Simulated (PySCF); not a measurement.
## Electronic structure of FrP (triplet) in real space

```yaml
atoms:
  - { symbol: Fr, position_ang: [0.0000, 0.0000, -0.4078] }
  - { symbol: P, position_ang: [0.0000, 0.0000, 2.9362] }
```

Method: PBE0/cc-pVTZ-DK/X2C, spin-free X2C-1e, Gaussian nucleus, at a bond length of 3.344 Å in PySCF 2.14.0.

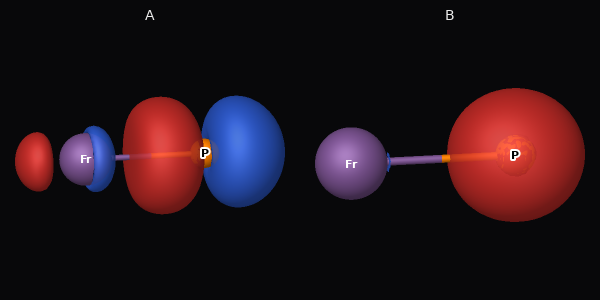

Figure 1. Two frontier β-spin orbitals, each drawn at the value that holds 80 % of its norm (blue and red are the two phases), in no order; of a degenerate pair one member is drawn.

Label each orbital by symmetry, say whether it is occupied, and order them by energy.

Orbital B: σ, occupied in this spin, −11.26 eV; mainly on P (90 %).
Orbital A: σ, occupied in this spin, −3.55 eV; mainly on P (80 %).

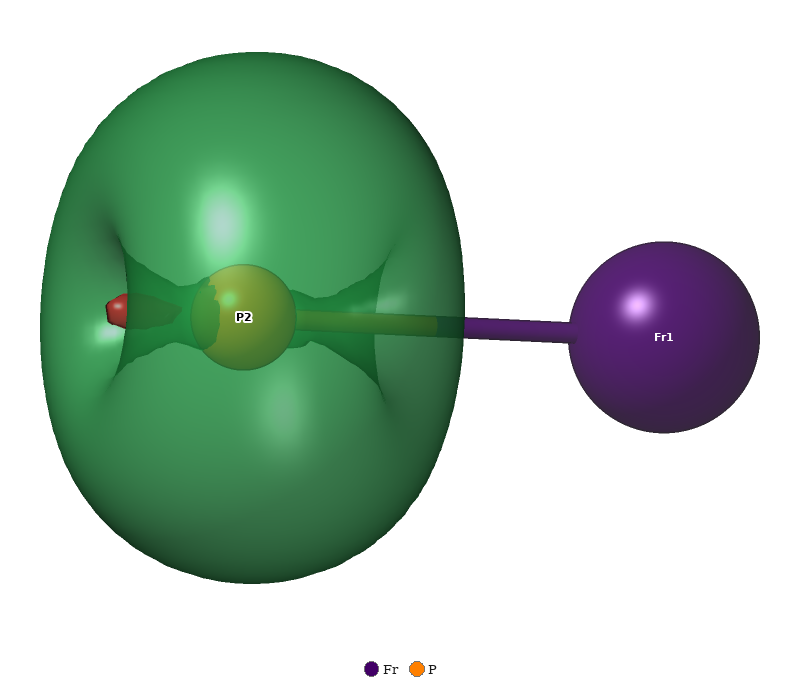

Figure 2. Isosurfaces of the spin density at +0.015 (green) and −0.015 e/Å³ (red), seen from one side.

Which atoms carry the spin?

The unpaired spin (2 electrons) lies mostly on P2 (about 1.9) and Fr1 (about 0.1), in electrons by Hirshfeld's partition.

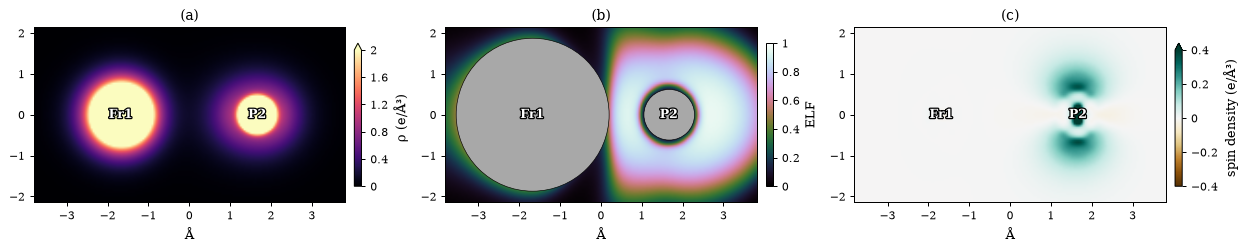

Figure 3. (a) electron density; (b) ELF; (c) spin density on a plane that holds the molecular axis. Grey discs cover the atomic cores in the ELF map.

Describe what can be read from this map.

The plane passes through Fr and P nuclei. Fr–P (3.34 Å): the density is about 0.16 e/Å³ at the midpoint; the ELF peaks at about 0.95 in the valence shell of P, 1.0 Å from its nucleus, and is about 0.20 at the midpoint.
